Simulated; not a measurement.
LuSi₂Rh₂ (5 atoms in the cell), run with an electronic-structure code.

```
crystal:
  lattice:
    - [-2.0153188224, 2.0153188224, 4.9561388439]
    - [2.0153188224, -2.0153188224, 4.9561388439]
    - [2.0153188224, 2.0153188224, -4.9561388439]
  atoms:
    - { symbol: Lu, position: [0.0, 0.0, 0.0] }
    - { symbol: Rh, position: [0.75, 0.25, 0.5] }
    - { symbol: Rh, position: [0.25, 0.75, 0.5] }
    - { symbol: Si, position: [0.3797493944, 0.3797493944, 0.0] }
    - { symbol: Si, position: [0.6202506056, 0.6202506056, 0.0] }
basis:
  ecutwfc: 420
  ecutrho_ratio: 4
kpoints:
  mp_grid: { grid: [10, 10, 10] }
hamiltonian:
  xc: pbe
scf:
  occupations: { method: gaussian, width: 0.05 }
  convergence: { dr2_threshold: 1.0e-16 }
  max_iter: 60
output:
  forces: true
  stress: true
```

Launched with:
```bash
dft run input.yaml --threads 4 --pin off --max-ram 7168MiB --backend cpu --events-out ev --progress --plain --runs-dir out
```

Will this run converge, and how?

Answer. Converged, in 16 iterations. The residual falls at every step. The input holds an odd setting (a threshold meant to be out of reach), but it does no harm here.

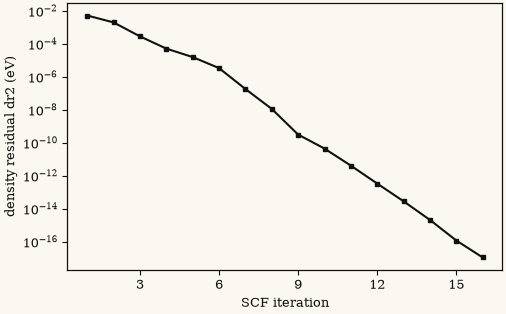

SCF iterations of a calculation: density residual dr2. The starting density is a sum of atomic densities corrected by a trained network.

The run behind this (5 atoms in its input) took 7.9 s of wall time on 4 threads of Arm Neoverse V2, with a peak memory of 0.55 GiB. The host was shared with other jobs. The program was a development build.
